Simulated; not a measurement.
# Filling a parabolic well with ω = 1.03 hartree*, with a point charge of +2 at the centre, 36 to 39 electrons, part 2 of 2

a radial solver, non-relativistic spin-polarised Kohn-Sham, PBEsol, spherically averaged shells. Earlier steps stand in the parts before.

## (4) N = 38

Trying: add 2p down. Settings:

```ini
kind = parabolic
xc = PBESOL
omega = 1.03  # hartree
z = 2  # e
electrons = 38
background = 0  # e
configuration = 1s2 1p6 1d10 2s2 1f14 2p(up 3, down 1)
```

Main fields of the result record, rounded:

```text
{
  "status": "converged",
  "energy_total [hartree]": 380.024727,
  "energy_kinetic [hartree]": 39.66624,
  "energy_external [hartree]": 101.5027,
  "energy_hartree [hartree]": 257.1678,
  "energy_xc [hartree]": -18.31197,
  "energy_background [hartree]": 0.0,
  "orbitals [level, occupation, hartree, mean radius in bohr]": [
    ["1s up", 1, 15.1791, 1.00288],
    ["1p up", 3, 16.0739, 2.19996],
    ["1d up", 5, 16.5418, 2.59089],
    ["2s up", 1, 16.1755, 2.26345],
    ["1f up", 7, 17.0306, 2.84581],
    ["2p up", 3, 17.0796, 2.39517],
    ["1s down", 1, 15.2198, 1.00845],
    ["1p down", 3, 16.0912, 2.2198],
    ["1d down", 5, 16.5519, 2.59195],
    ["2s down", 1, 16.1853, 2.25182],
    ["1f down", 7, 17.0405, 2.84149],
    ["2p down", 1, 17.1146, 2.3967]
  ],
  "r2_mean [bohr^2]": 6.960756,
  "mag [bohr magneton]": 2,
  "err": 1.2e-09
}
```

Trying: add 3s up. Changed: configuration = 1s2 1p6 1d10 2s2 1f14 2p(up 3, down 0) 3s(up 1, down 0).

Result:

```text
{
  "status": "converged",
  "energy_total [hartree]": 380.259305,
  "energy_kinetic [hartree]": 40.23986,
  "energy_external [hartree]": 101.3751,
  "energy_hartree [hartree]": 257.0231,
  "energy_xc [hartree]": -18.37874,
  "energy_background [hartree]": 0.0,
  "orbitals [level, occupation, hartree, mean radius in bohr]": [
    ["1s up", 1, 15.1621, 1.00657],
    ["1p up", 3, 16.0595, 2.18865],
    ["1d up", 5, 16.5318, 2.58731],
    ["2s up", 1, 16.1679, 2.26165],
    ["1f up", 7, 17.0219, 2.84609],
    ["2p up", 3, 17.0609, 2.40139],
    ["3s up", 1, 17.3476, 2.48844],
    ["1s down", 1, 15.2563, 1.03692],
    ["1p down", 3, 16.0939, 2.22526],
    ["1d down", 5, 16.5528, 2.59035],
    ["2s down", 1, 16.1978, 2.24173],
    ["1f down", 7, 17.042, 2.83788]
  ],
  "r2_mean [bohr^2]": 6.973988,
  "mag [bohr magneton]": 4,
  "err": 9.3e-10
}
```

Trying: add 3s down. Changed: configuration = 1s2 1p6 1d10 2s2 1f14 2p(up 3, down 0) 3s(up 0, down 1).

Result:

```text
{
  "status": "converged",
  "energy_total [hartree]": 380.287814,
  "energy_kinetic [hartree]": 40.22247,
  "energy_external [hartree]": 101.3946,
  "energy_hartree [hartree]": 257.018,
  "energy_xc [hartree]": -18.34725,
  "energy_background [hartree]": 0.0,
  "orbitals [level, occupation, hartree, mean radius in bohr]": [
    ["1s up", 1, 15.1896, 1.02516],
    ["1p up", 3, 16.0661, 2.19264],
    ["1d up", 5, 16.5369, 2.58819],
    ["2s up", 1, 16.1818, 2.26289],
    ["1f up", 7, 17.0266, 2.84452],
    ["2p up", 3, 17.0694, 2.39408],
    ["1s down", 1, 15.2262, 1.01563],
    ["1p down", 3, 16.0863, 2.22091],
    ["1d down", 5, 16.5468, 2.58976],
    ["2s down", 1, 16.1823, 2.24276],
    ["1f down", 7, 17.0363, 2.84006],
    ["3s down", 1, 17.3749, 2.50763]
  ],
  "r2_mean [bohr^2]": 6.974245,
  "mag [bohr magneton]": 2,
  "err": 1e-09
}
```

Trying: move 2p up to 2p down. Changed: configuration = 1s2 1p6 1d10 2s2 1f14 2p(up 2, down 2).

Result:

```text
{
  "status": "converged",
  "energy_total [hartree]": 380.042133,
  "energy_kinetic [hartree]": 39.65894,
  "energy_external [hartree]": 101.5091,
  "energy_hartree [hartree]": 257.1663,
  "energy_xc [hartree]": -18.29216,
  "energy_background [hartree]": 0.0,
  "orbitals [level, occupation, hartree, mean radius in bohr]": [
    ["1s up", 1, 15.1983, 1.00537],
    ["1p up", 3, 16.0822, 2.2095],
    ["1d up", 5, 16.5467, 2.59148],
    ["2s up", 1, 16.1802, 2.25822],
    ["1f up", 7, 17.0353, 2.8438],
    ["2p up", 2, 17.0961, 2.39543],
    ["1s down", 1, 15.1983, 1.00537],
    ["1p down", 3, 16.0822, 2.2095],
    ["1d down", 5, 16.5467, 2.59148],
    ["2s down", 1, 16.1802, 2.25822],
    ["1f down", 7, 17.0353, 2.8438],
    ["2p down", 2, 17.0961, 2.39543]
  ],
  "r2_mean [bohr^2]": 6.960964,
  "mag [bohr magneton]": 0,
  "err": 4.6e-10
}
```

| candidate | configuration | above the lowest (hartree*) |
| --- | --- | --- |
| add 2p down | 1s2 1p6 1d10 2s2 1f14 2p(up 3, down 1) | lowest |
| add 3s up | 1s2 1p6 1d10 2s2 1f14 2p(up 3, down 0) 3s(up 1, down 0) | 0.235 |
| add 3s down | 1s2 1p6 1d10 2s2 1f14 2p(up 3, down 0) 3s(up 0, down 1) | 0.263 |
| move 2p up to 2p down | 1s2 1p6 1d10 2s2 1f14 2p(up 2, down 2) | 0.0174 |

The series goes on from 1s2 1p6 1d10 2s2 1f14 2p(up 3, down 1).

From the same record, its empty bound levels (hartree) and its density (bohr, e/bohr³):

```text
empty: [["1g up", 17.559], ["2d up", 17.745], ["3s up", 17.362], ["1g down", 17.571], ["2d down", 17.769], ["3s down", 17.381]]
r: [0.1055, 0.3707, 0.6359, 0.9011, 1.166, 1.431, 1.697, 1.962, 2.227, 2.492, 2.757, 3.023, 3.288, 3.553, 3.818, 4.083, 4.348, 4.614, 4.879, 5.144]
n: [3.045, 1.163, 0.5537, 0.3503, 0.2776, 0.2495, 0.2415, 0.2437, 0.2455, 0.2348, 0.2045, 0.1569, 0.1037, 0.05797, 0.02705, 0.01053, 0.003443, 0.0009362, 0.0002129, 4.048e-05]
```

## (5) N = 39

Trying: add 2p down. Settings:

```ini
kind = parabolic
xc = PBESOL
omega = 1.03  # hartree
z = 2  # e
electrons = 39
background = 0  # e
configuration = 1s2 1p6 1d10 2s2 1f14 2p(up 3, down 2)
```

Main fields of the result record, rounded:

```text
{
  "status": "converged",
  "energy_total [hartree]": 397.285773,
  "energy_kinetic [hartree]": 40.45568,
  "energy_external [hartree]": 106.8173,
  "energy_hartree [hartree]": 268.7833,
  "energy_xc [hartree]": -18.77053,
  "energy_background [hartree]": 0.0,
  "orbitals [level, occupation, hartree, mean radius in bohr]": [
    ["1s up", 1, 15.5437, 1.03202],
    ["1p up", 3, 16.3856, 2.2391],
    ["1d up", 5, 16.8384, 2.61445],
    ["2s up", 1, 16.4849, 2.27033],
    ["1f up", 7, 17.3186, 2.86389],
    ["2p up", 3, 17.3911, 2.40772],
    ["1s down", 1, 15.5626, 1.03527],
    ["1p down", 3, 16.3937, 2.24817],
    ["1d down", 5, 16.8432, 2.61491],
    ["2s down", 1, 16.4898, 2.26421],
    ["1f down", 7, 17.3234, 2.86182],
    ["2p down", 2, 17.4075, 2.40864]
  ],
  "r2_mean [bohr^2]": 7.073704,
  "mag [bohr magneton]": 1,
  "err": 1.2e-09
}
```

Trying: add 3s up. Changed: configuration = 1s2 1p6 1d10 2s2 1f14 2p(up 3, down 1) 3s(up 1, down 0).

Result:

```text
{
  "status": "converged",
  "energy_total [hartree]": 397.530032,
  "energy_kinetic [hartree]": 41.02091,
  "energy_external [hartree]": 106.6914,
  "energy_hartree [hartree]": 268.6352,
  "energy_xc [hartree]": -18.81748,
  "energy_background [hartree]": 0.0,
  "orbitals [level, occupation, hartree, mean radius in bohr]": [
    ["1s up", 1, 15.5275, 1.03595],
    ["1p up", 3, 16.3718, 2.22838],
    ["1d up", 5, 16.8286, 2.61108],
    ["2s up", 1, 16.4776, 2.26876],
    ["1f up", 7, 17.31, 2.8642],
    ["2p up", 3, 17.3726, 2.41353],
    ["3s up", 1, 17.6492, 2.50106],
    ["1s down", 1, 15.5959, 1.06582],
    ["1p down", 3, 16.3953, 2.25168],
    ["1d down", 5, 16.8437, 2.61301],
    ["2s down", 1, 16.5027, 2.25384],
    ["1f down", 7, 17.3246, 2.85838],
    ["2p down", 1, 17.416, 2.4085]
  ],
  "r2_mean [bohr^2]": 7.086656,
  "mag [bohr magneton]": 3,
  "err": 6.3e-10
}
```

Trying: add 3s down. Changed: configuration = 1s2 1p6 1d10 2s2 1f14 2p(up 3, down 1) 3s(up 0, down 1).

Result:

```text
{
  "status": "converged",
  "energy_total [hartree]": 397.548251,
  "energy_kinetic [hartree]": 41.01054,
  "energy_external [hartree]": 106.7036,
  "energy_hartree [hartree]": 268.6317,
  "energy_xc [hartree]": -18.79767,
  "energy_background [hartree]": 0.0,
  "orbitals [level, occupation, hartree, mean radius in bohr]": [
    ["1s up", 1, 15.555, 1.05691],
    ["1p up", 3, 16.3783, 2.23215],
    ["1d up", 5, 16.8336, 2.61186],
    ["2s up", 1, 16.4921, 2.26858],
    ["1f up", 7, 17.3147, 2.86263],
    ["2p up", 3, 17.3811, 2.40638],
    ["1s down", 1, 15.5668, 1.04288],
    ["1p down", 3, 16.3883, 2.24775],
    ["1d down", 5, 16.8382, 2.61242],
    ["2s down", 1, 16.4871, 2.25563],
    ["1f down", 7, 17.3192, 2.86032],
    ["2p down", 1, 17.4062, 2.41622],
    ["3s down", 1, 17.6667, 2.51313]
  ],
  "r2_mean [bohr^2]": 7.086827,
  "mag [bohr magneton]": 1,
  "err": 9.1e-10
}
```

| candidate | configuration | above the lowest (hartree*) |
| --- | --- | --- |
| add 2p down | 1s2 1p6 1d10 2s2 1f14 2p(up 3, down 2) | lowest |
| add 3s up | 1s2 1p6 1d10 2s2 1f14 2p(up 3, down 1) 3s(up 1, down 0) | 0.244 |
| add 3s down | 1s2 1p6 1d10 2s2 1f14 2p(up 3, down 1) 3s(up 0, down 1) | 0.262 |

Kept: 1s2 1p6 1d10 2s2 1f14 2p(up 3, down 2).

## (6) The series side by side

| N | configuration | unpaired | chemical potential (hartree*) | addition energy (hartree*) | rms radius (bohr*) |
| --- | --- | --- | --- | --- | --- |
| 36 | 1s2 1p6 1d10 2s2 1f14 2p(up 2, down 0) | 2 | - | - | 2.59 |
| 37 | 1s2 1p6 1d10 2s2 1f14 2p(up 3, down 0) | 3 | 16.62 | 0.352 | 2.62 |
| 38 | 1s2 1p6 1d10 2s2 1f14 2p(up 3, down 1) | 2 | 16.97 | 0.293 | 2.64 |
| 39 | 1s2 1p6 1d10 2s2 1f14 2p(up 3, down 2) | 1 | 17.26 | - | 2.66 |

Chemical potential E(N) - E(N-1); addition energy E(N+1) + E(N-1) - 2E(N).

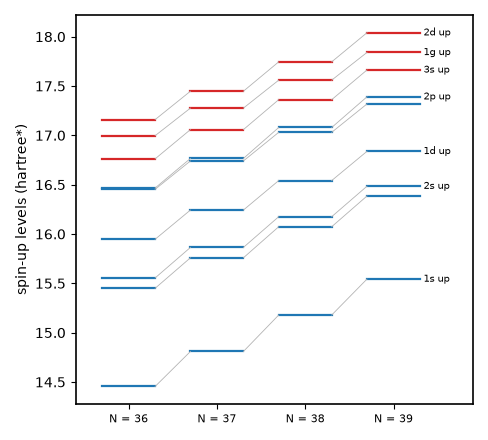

Spin-up levels of the kept configurations; wholly or partly filled blue, empty red.

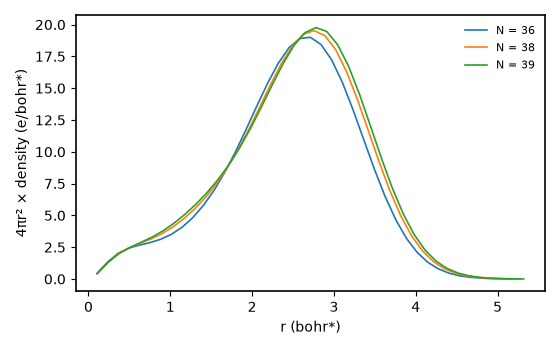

Radial distributions of the electrons.

## (7) What came out

What follows sums up all 2 parts.

| quantity | value |
| --- | --- |
| closed shells at N | none in this range |
| largest addition energy | 0.352 hartree* at N = 37 (of N = 37 to 38) |
| most unpaired electrons | 3 at N = 37 |
| configuration at N = 39 | 1s2 1p6 1d10 2s2 1f14 2p(up 3, down 2) |

No closed-shell configuration falls in this range; the second difference peaks at N = 37, where a shell is half full. Among the lowest states kept at each count, up to 3 electrons are unpaired (N = 37), since exchange favours parallel spins. The model keeps every shell spherical, so real clusters and dots, which can deform, may order levels otherwise.
